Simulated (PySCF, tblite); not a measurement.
# C₄H₁₃BGeS: geometry, infrared bands and NMR shifts

Wanted: the infrared bands and NMR shifts of C₄H₁₃BGeS (`CSCB[CH2][GeH2][CH3]`), by calculation.

The runs use tblite 0.8.0 and PySCF 2.14.0, with density-fitted response routines of our own; the level of theory stands in each step. All values are computed, except where a source is named. Atoms count from 0, in the outputs and in this text.

## Step 1: Starting geometry

20 atoms, charge 0, multiplicity 1; geometry from: force field or distance geometry start.

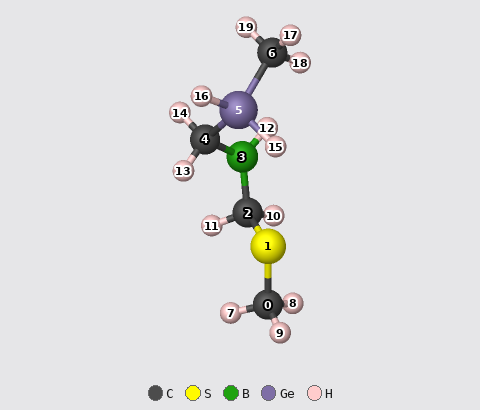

The starting geometry (carbon dark grey, sulfur yellow, boron green, germanium purple, hydrogen pink), atoms numbered.

## Step 2: Geometry optimisation with GFN2-xTB

What the job is given:

```
{"job": {"kind": "relax", "xc": "GFN2-xTB", "basis": "xTB"}, "charge": 0, "multiplicity": 1}
C      3.763000    -0.509000     0.597100
S      2.013200    -0.801500     0.131800
C      1.428300     0.783600     0.795800
B     -0.147900     0.914100     0.542900
C     -0.749100     0.969000    -0.912300
Ge    -1.920400    -0.557300    -1.220400
C     -3.432400    -0.473200    -0.008000
H      4.141900     0.401100     0.080800
H      3.847600    -0.374100     1.697300
H      4.360600    -1.382100     0.298300
H      1.617200     0.842400     1.881000
H      1.926300     1.624900     0.280200
H     -0.879400     0.983600     1.490000
H      0.075200     0.950900    -1.671000
H     -1.332000     1.916800    -1.038100
H     -1.127700    -1.866400    -0.962700
H     -2.428600    -0.522900    -2.676000
H     -4.116200    -1.332400    -0.209500
H     -3.073900    -0.532600     1.049300
H     -3.970900     0.480700    -0.149500
```

Started as:

```console
$ OMP_NUM_THREADS=1 python probes_run.py task.json out
```

The driver reads the jobs from task.json and runs them one after another.

The log of the run:

```text
step      E/eV     max force
  0    -586.36191    1.478
  1    -586.50303    0.783
  2    -586.56521    0.370
  3    -586.57546    0.235
  4    -586.58902    0.187
  5    -586.59426    0.226
  6    -586.60121    0.217
  7    -586.60516    0.169
  8    -586.60882    0.128
  9    -586.61102    0.116
 10    -586.61243    0.087
 11    -586.61335    0.077
 12    -586.61427    0.074
 13    -586.61526    0.085
 14    -586.61631    0.091
 15    -586.61742    0.087
 16    -586.61861    0.089
 17    -586.61993    0.081
 18    -586.62146    0.108
 19    -586.62315    0.129
 20    -586.62478    0.121
 21    -586.62609    0.088
 22    -586.62704    0.073
 23    -586.62790    0.073
 24    -586.62896    0.091
 25    -586.63023    0.100
 26    -586.63151    0.078
 27    -586.63259    0.070
 28    -586.63351    0.069
 29    -586.63458    0.120
 30    -586.63597    0.155
 31    -586.63754    0.144
 32    -586.63898    0.090
 33    -586.64031    0.089
 34    -586.64184    0.098
 35    -586.64382    0.143
 36    -586.64606    0.134
 37    -586.64795    0.110
 38    -586.64933    0.101
 39    -586.65072    0.115
 40    -586.65262    0.161
 41    -586.65475    0.166
 42    -586.65601    0.173
 43    -586.65795    0.095
 44    -586.65934    0.082
 45    -586.66122    0.117
 46    -586.66293    0.111
 47    -586.66435    0.082
 48    -586.66525    0.066
 49    -586.66598    0.064
 50    -586.66675    0.076
 51    -586.66755    0.067
 52    -586.66822    0.054
 53    -586.66875    0.060
 54    -586.66918    0.055
 55    -586.66959    0.043
 56    -586.67001    0.045
 57    -586.67047    0.046
 58    -586.67101    0.064
 59    -586.67160    0.069
 60    -586.67221    0.062
 61    -586.67290    0.056
 62    -586.67381    0.076
 63    -586.67490    0.087
 64    -586.67593    0.079
 65    -586.67667    0.061
 66    -586.67715    0.041
 67    -586.67754    0.058
 68    -586.67797    0.058
 69    -586.67836    0.038
 70    -586.67867    0.049
 71    -586.67896    0.044
 72    -586.67927    0.044
 73    -586.67968    0.040
 74    -586.68007    0.041
 75    -586.68038    0.042
 76    -586.68066    0.035
 77    -586.68093    0.039
 78    -586.68126    0.041
 79    -586.68166    0.058
 80    -586.68205    0.059
 81    -586.68232    0.034
 82    -586.68247    0.032
 83    -586.68263    0.037
 84    -586.68288    0.063
 85    -586.68322    0.074
 86    -586.68359    0.052
 87    -586.68388    0.043
 88    -586.68413    0.041
 89    -586.68442    0.066
 90    -586.68475    0.073
 91    -586.68505    0.046
 92    -586.68525    0.029
 93    -586.68543    0.034
 94    -586.68570    0.064
 95    -586.68613    0.082
 96    -586.68669    0.068
 97    -586.68716    0.045
 98    -586.68716    0.068
 99    -586.68770    0.046
100    -586.68801    0.051
101    -586.68906    0.053
102    -586.68961    0.053
103    -586.69014    0.078
104    -586.69065    0.077
105    -586.69214    0.075
106    -586.69307    0.077
107    -586.69392    0.081
108    -586.69450    0.083
109    -586.69521    0.052
110    -586.69598    0.057
111    -586.69692    0.056
112    -586.69765    0.069
113    -586.69819    0.075
114    -586.69874    0.064
115    -586.69917    0.049
116    -586.69949    0.038
117    -586.69970    0.036
118    -586.69995    0.036
119    -586.70025    0.036
120    -586.70054    0.032
121    -586.70080    0.043
122    -586.70108    0.048
123    -586.70140    0.049
124    -586.70165    0.049
125    -586.70180    0.050
126    -586.70207    0.030
127    -586.70230    0.025
128    -586.70263    0.034
129    -586.70298    0.042
130    -586.70330    0.040
131    -586.70368    0.044
132    -586.70429    0.053
133    -586.70492    0.062
134    -586.70556    0.045
135    -586.70602    0.045
136    -586.70588    0.091
137    -586.70658    0.057
138    -586.70685    0.052
139    -586.70738    0.045
140    -586.70798    0.051
141    -586.70833    0.033
142    -586.70854    0.041
143    -586.70870    0.035
144    -586.70887    0.028
145    -586.70920    0.032
146    -586.70931    0.024
147    -586.70946    0.027
148    -586.70960    0.029
149    -586.70981    0.028
150    -586.71007    0.039
151    -586.71039    0.046
152    -586.71070    0.037
153    -586.71114    0.047
154    -586.71163    0.053
155    -586.71206    0.037
156    -586.71233    0.030
157    -586.71268    0.031
158    -586.71294    0.028
159    -586.71317    0.025
160    -586.71331    0.026
161    -586.71344    0.027
162    -586.71362    0.030
163    -586.71388    0.036
164    -586.71417    0.032
165    -586.71440    0.032
166    -586.71456    0.029
167    -586.71468    0.031
168    -586.71480    0.027
169    -586.71490    0.025
170    -586.71497    0.015
171    -586.71501    0.015
172    -586.71504    0.012
173    -586.71505    0.008
```

Along the way: (not every step is listed)

```
step  energy from step 0 (eV)  largest force (eV/Å)
   0                   0.0000                1.4776
   1                  -0.1411                0.7828
   2                  -0.2033                0.3697
   3                  -0.2136                0.2348
   4                  -0.2271                0.1872
   5                  -0.2323                0.2257
   6                  -0.2393                0.2165
   7                  -0.2432                0.1686
   8                  -0.2469                0.1277
  24                  -0.2671                0.0906
  40                  -0.2907                0.1610
  56                  -0.3081                0.0451
  72                  -0.3174                0.0442
  88                  -0.3222                0.0414
 104                  -0.3287                0.0775
 120                  -0.3386                0.0316
 136                  -0.3440                0.0915
 152                  -0.3488                0.0371
 168                  -0.3529                0.0267
 169                  -0.3530                0.0249
 170                  -0.3531                0.0153
 171                  -0.3531                0.0151
 172                  -0.3531                0.0118
 173                  -0.3531                0.0076
```

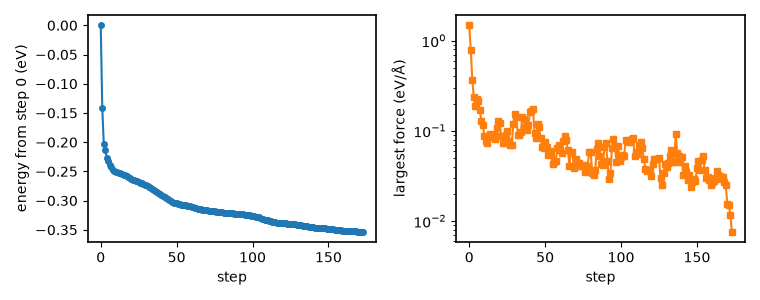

Energy and largest force along the relaxation.

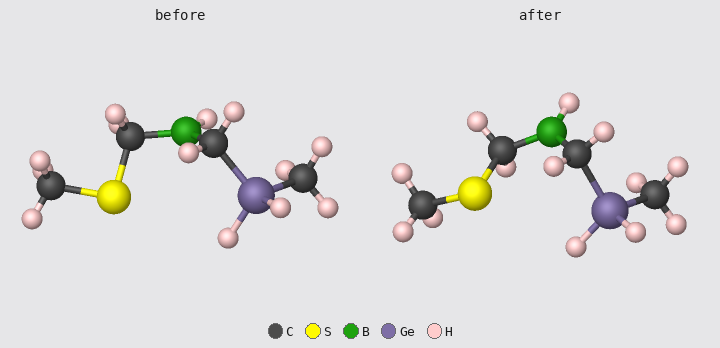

Before and after, at one scale.

Distances of close pairs at the start and the end, largest changes first:

```csv
bond,before (Å),after (Å),change (Å)
C4–Ge5,1.948,2.000,+0.051
Ge5–H15,1.552,1.503,-0.049
B3–C4,1.575,1.541,-0.034
Ge5–C6,1.940,1.972,+0.032
C4–H13,1.120,1.089,-0.031
C6–H18,1.118,1.087,-0.031
C6–H17,1.116,1.087,-0.030
C4–H14,1.120,1.090,-0.030
```

The next job starts from the end point, and lists it.

## Step 3: Vibrational analysis with GFN2-xTB

What the job is given:

```
{"job": {"kind": "ir", "xc": "GFN2-xTB", "basis": "xTB"}, "charge": 0, "multiplicity": 1}
C      3.530935    -0.638274     0.518804
S      2.157836    -0.058095    -0.519100
C      1.184386     0.805617     0.767428
B     -0.181552     1.427547     0.283751
C     -0.723831     1.161236    -1.133868
Ge    -1.662820    -0.602817    -1.063578
C     -3.134475    -0.584665     0.248722
H      4.064810     0.215188     0.929978
H      3.146023    -1.267764     1.317371
H      4.191046    -1.214299    -0.120964
H      0.988805     0.068535     1.552646
H      1.837184     1.566924     1.201659
H     -0.801248     2.027388     1.080653
H      0.051790     1.051625    -1.890663
H     -1.462766     1.881421    -1.486000
H     -0.710164    -1.726086    -0.763782
H     -2.218581    -0.871931    -2.444684
H     -3.733824    -1.488864     0.186563
H     -2.741622    -0.503874     1.259136
H     -3.787081     0.266723     0.072894
```

The log of the run:

```text
mode    cm-1     km/mol
  1      28.0      1.33
  2      35.3      3.36
  3      47.5      4.32
  4      86.2      0.23
  5     118.7      0.73
  6     135.4      0.75
  7     157.3      1.10
  8     166.9      0.78
  9     198.0      1.87
 10     238.3      0.36
 11     398.2     34.18
 12     436.5      0.39
 13     523.0     23.72
 14     562.2      8.24
 15     585.8     36.32
 16     593.3     30.38
 17     634.9    134.60
 18     684.3      0.25
 19     728.9     18.08
 20     774.4     31.43
 21     784.7    158.32
 22     797.5    218.73
 23     817.5     89.08
 24     844.9    154.95
 25     894.2     28.88
 26     938.6     19.58
 27     942.6      2.64
 28     963.7      1.99
 29    1047.3     24.63
 30    1055.1     19.47
 31    1067.8    128.99
 32    1197.8    114.48
 33    1199.5    108.25
 34    1319.9      4.34
 35    1326.7      6.55
 36    1415.3     19.20
 37    1438.0      5.22
 38    1454.8      4.24
 39    1456.7      5.32
 40    1459.4      0.11
 41    1460.5      0.51
 42    1910.3    322.26
 43    2003.7    478.31
 44    2602.0    155.55
 45    2918.0     20.23
 46    2947.8     16.97
 47    2964.7     44.48
 48    2981.2     24.49
 49    3010.7     13.98
 50    3011.8     12.81
 51    3014.3     32.02
 52    3015.7     18.05
 53    3021.1     18.94
 54    3061.7      6.51
```

Which atoms move in the most intense modes:

```
cm⁻¹  km/mol                                  atoms
 635   134.6                     H16 51 %, H15 20 %
 785   158.3  H12 23 %, B3 17 %, H14 12 %, H13 11 %
 798   218.7  H17 34 %, H19 19 %, C6 14 %, H16 10 %
 845   154.9                     H15 47 %, H16 44 %
1068   129.0  H14 33 %, H10 22 %, C4 15 %, H11 12 %
1910   322.3                     H16 86 %, H15 13 %
2004   478.3                     H15 86 %, H16 13 %
2602   155.6                               H12 92 %
```

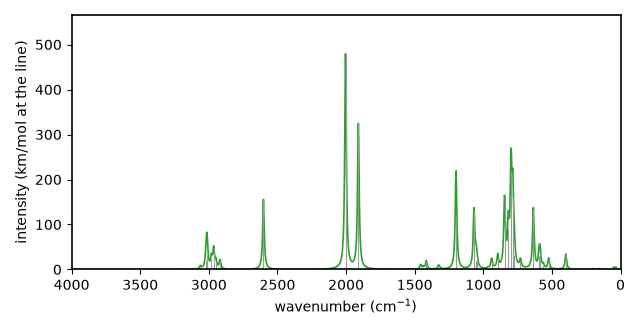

The infrared spectrum from these modes, unscaled. Lines are broadened to a width of 14 cm⁻¹ (Lorentzian).

## Step 4: Nuclear shieldings: PBE0/pcSseg-1

Settings changed since step 3:

```diff
@@ -1,2 +1,2 @@
-{"job": {"kind": "ir", "xc": "GFN2-xTB", "basis": "xTB"}, "charge": 0, "multiplicity": 1}
+{"job": {"kind": "nmr", "xc": "PBE0", "basis": "pcSseg-1"}, "charge": 0, "multiplicity": 1}
 C      3.530935    -0.638274     0.518804
```

With the program's defaults for keys left out, this is: GIAO PBE0/pcSseg-1 NMR shielding, non-relativistic, gas phase.

The log of the run:

```text
coarse grid: 71768 points
cycle   1  E = -2659.2968473388  dE = -3.483e-01  |g| = 9.562e-01  |ddm| = 3.936e+00
cycle   2  E = -2659.2649028938  dE =  3.194e-02  |g| = 9.960e-01  |ddm| = 1.142e+00
cycle   3  E = -2659.3918603848  dE = -1.270e-01  |g| = 8.909e-02  |ddm| = 6.873e-01
cycle   4  E = -2659.3932801944  dE = -1.420e-03  |g| = 2.729e-02  |ddm| = 1.130e-01
cycle   5  E = -2659.3934828197  dE = -2.026e-04  |g| = 6.323e-03  |ddm| = 3.784e-02
cycle   6  E = -2659.3934922471  dE = -9.427e-06  |g| = 1.908e-03  |ddm| = 7.474e-03
final grid: 150664 points
cycle   7  E = -2659.3934383697  dE =  4.000e-07  |g| = 2.355e-03  |ddm| = 5.197e-03
cycle   8  E = -2659.3934371306  dE =  1.239e-06  |g| = 3.206e-03  |ddm| = 5.430e-03
cycle   9  E = -2659.3934398243  dE = -2.694e-06  |g| = 1.831e-04  |ddm| = 3.074e-03
cycle  10  E = -2659.3934398337  dE = -9.362e-09  |g| = 2.612e-05  |ddm| = 2.717e-04
cycle  11  E = -2659.3934398338  dE = -1.310e-10  |g| = 4.706e-06  |ddm| = 2.408e-05
converged SCF energy = -2659.3934398338

GIAO shielding tensors (ppm)
atom      isotropic    diamagn.    paramagn.     s11        s22        s33       span
  0 C      163.303     251.343     -88.040    146.778    157.126    186.006     39.228
  1 S      579.202    1059.480    -480.278    455.618    495.716    786.272    330.654
  2 C      144.346     256.153    -111.807    128.654    137.615    166.769     38.114
  3 B       19.943     190.250    -170.308    -58.349     -6.338    124.515    182.864
  4 C      161.898     256.558     -94.660    124.858    167.668    193.167     68.309
  5 Ge    1471.332    2757.083   -1285.751   1375.260   1457.470   1581.265    206.005
  6 C      190.688     250.933     -60.245    186.223    188.835    197.005     10.782
  7 H       29.585      29.361       0.224     24.423     27.104     37.228     12.805
  8 H       29.740      31.074      -1.334     24.553     27.961     36.707     12.154
  9 H       29.717      29.202       0.514     24.379     26.654     38.117     13.738
 10 H       29.258      34.301      -5.044     26.046     26.862     34.866      8.820
 11 H       28.831      32.300      -3.469     23.112     27.728     35.652     12.540
 12 H       24.182      31.219      -7.037     19.441     25.077     28.029      8.588
 13 H       29.754      33.036      -3.282     24.121     29.758     35.383     11.262
 14 H       29.852      30.723      -0.872     25.307     27.365     36.883     11.576
 15 H       27.351      31.004      -3.654     19.707     24.434     37.911     18.205
 16 H       27.419      29.669      -2.250     20.829     22.389     39.037     18.208
 17 H       31.496      28.306       3.190     26.065     27.706     40.717     14.652
 18 H       31.585      32.096      -0.510     25.988     30.080     38.688     12.700
 19 H       31.330      29.082       2.248     26.177     28.713     39.102     12.925
```

Wall time 95 s (1 thread of Arm Neoverse N1, shared host); peak memory 1.1 GiB.

Shifts follow as δ = σ(reference) − σ, with reference shieldings (ppm) from runs at the same level and on the same kind of geometry: 1H TMS 31.72, 13C TMS 186.9, 11B BF3·OEt2 100.1, 33S CS2 504, 73Ge GeMe4 1331. The references are single molecules in the gas phase. Atoms listed in one row are averaged.

```
        atoms                                environment  σ (ppm)  δ (ppm)
           C2                  sp3 CH2 bonded to B and S    144.3     42.6
           C4                 sp3 CH2 bonded to B and Ge    161.9     25.0
           C0                  methyl carbon bonded to S    163.3     23.6
           C6                 methyl carbon bonded to Ge    190.7     -3.8
          H12          hydrogen on a boron bonded to 2 C    24.18     7.53
     H15, H16      hydrogen on a germanium bonded to 2 C    27.38     4.33
     H10, H11   hydrogen on an sp3 CH2 bonded to B and S    29.04     2.67
   H7, H8, H9    hydrogen on a methyl carbon bonded to S    29.68     2.04
     H13, H14  hydrogen on an sp3 CH2 bonded to B and Ge    29.80     1.91
H17, H18, H19   hydrogen on a methyl carbon bonded to Ge    31.47     0.25
           S1                             sulfide sulfur      579      -75
           B3                     boron bonded to 2 C, H     19.9     80.1
          Ge5               germanium bonded to 2 C, 2 H     1471     -140
```

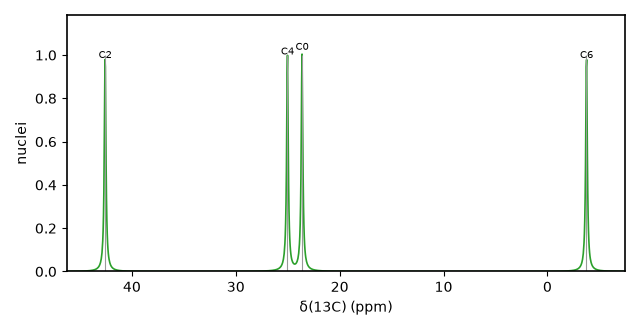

13C lines at the computed shifts, without couplings. Lines are broadened to a width of 0.19 ppm (Lorentzian).

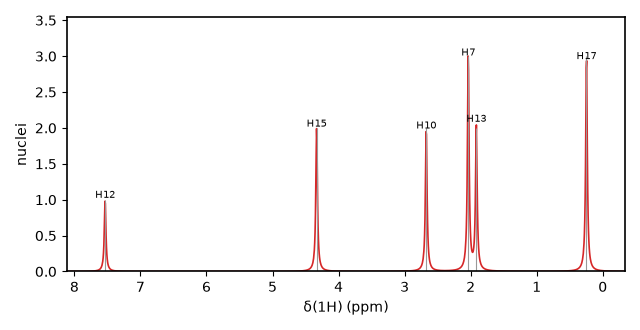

1H lines at the computed shifts, without couplings. Lines are broadened to a width of 0.03 ppm (Lorentzian).

Charges from the same density, by scheme (e):

```
atoms  Mulliken    IAO  Hirshfeld  ESP fit
   C0     -0.37  -0.50      -0.12    -0.48
   S1     -0.09   0.06      -0.01    -0.14
   C2     -0.57  -0.48      -0.15    -0.51
   B3      0.40   0.16       0.15     0.47
   C4     -0.67  -0.62      -0.22    -0.44
  Ge5      0.30   0.67       0.36     0.58
   C6     -0.55  -0.68      -0.20    -0.52
```

IAO charges:

C0 -0.50; S1 0.06; C2 -0.48; B3 0.16; C4 -0.62; Ge5 0.67; C6 -0.68; H7 0.15; H8 0.15; H9 0.17; H10 0.16; H11 0.16; H12 0.01; H13 0.17; H14 0.16; H15 -0.09; H16 -0.09; H17 0.16; H18 0.15; H19 0.15

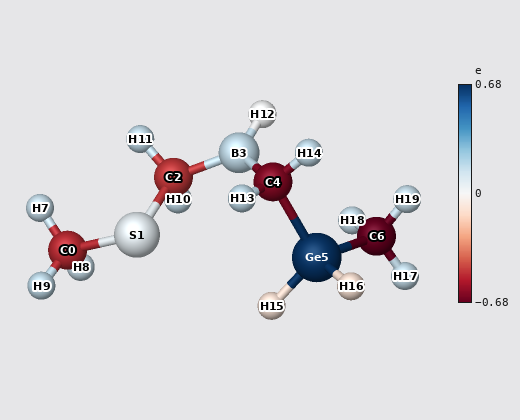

IAO charges, as colours on the atoms.

Mayer bond orders: C0–S1 1.00, S1–C2 1.00, C2–B3 0.94, B3–C4 1.06, C4–Ge5 0.92, Ge5–C6 1.00.

The fields below are evaluated on a grid from the run's orbitals.

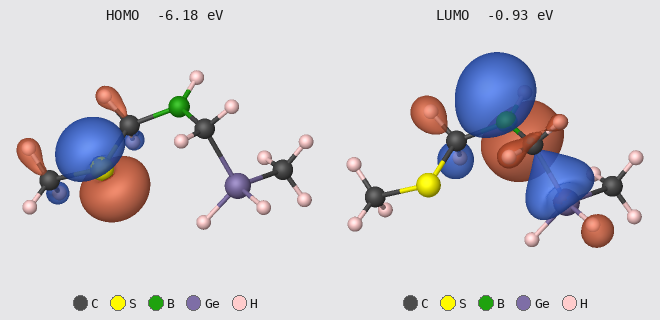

Frontier orbitals at PBE0/pcSseg-1; each surface holds 70 % of the orbital's density, blue and red mark the sign.

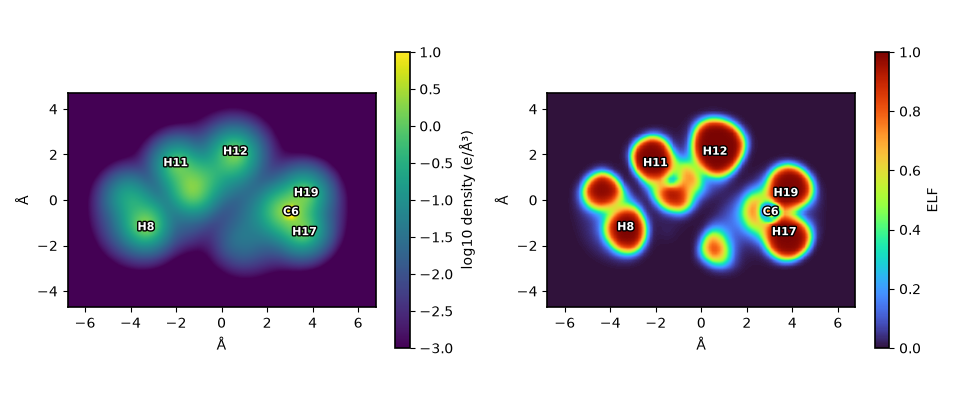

Density (left) and ELF (right) in a plane through or near 6 of the atoms.

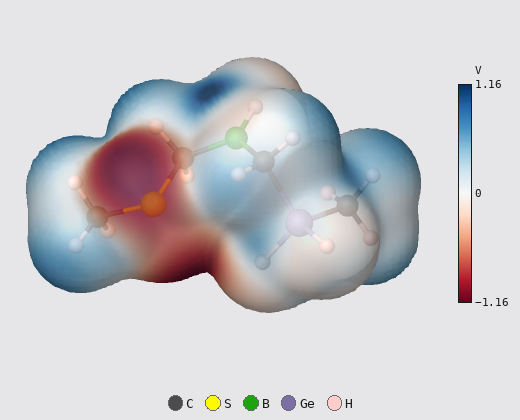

The potential that a unit positive charge feels on the 0.002 e/bohr³ surface, from -1.16 V near S1 to 0.95 V near B3.

## Step 5: Outcome

| quantity | value |
| --- | --- |
| strongest single infrared mode (GFN2-xTB) | 2004 cm⁻¹, 478 km/mol |
| zero-point energy (GFN2-xTB) | 96.5 kcal/mol |
| 13C shifts against TMS (PBE0/pcSseg-1) | 42.6, 25.0, 23.6, -3.8 ppm |
| 1H shifts against TMS (PBE0/pcSseg-1, means over atoms taken as alike) | 7.53, 4.33, 2.67, 2.04, 1.91, 0.25 ppm |
| 33S shifts against CS2 (PBE0/pcSseg-1) | -75 ppm |
| 11B shifts against BF3·OEt2 (PBE0/pcSseg-1) | 80.1 ppm |
| 73Ge shifts against GeMe4 (PBE0/pcSseg-1) | -140 ppm |
| surface potential, least and greatest | -1.16 V and 0.95 V |

Over 173 steps the energy fell by 0.353 eV; of the close pairs, C4–Ge5 changed most, 1.948 to 2.000 Å. No mode is imaginary among the 54: a minimum at this level. The strongest single mode, at 2004 cm⁻¹, moves mainly H15. Unscaled tight-binding wavenumbers are off by several per cent, some by more. Its intensities can rank the bands wrongly. At PBE0/pcSseg-1: The largest span, 331 ppm, is at S1, where the paramagnetic term is -480 ppm. By nearest atom (PBE0/pcSseg-1), the HOMO sits on S1 78 % and the LUMO on B3 49 %; H12 13 %. Spin-orbit coupling is left out, which matters for shieldings and couplings at and beside the heavy atoms.
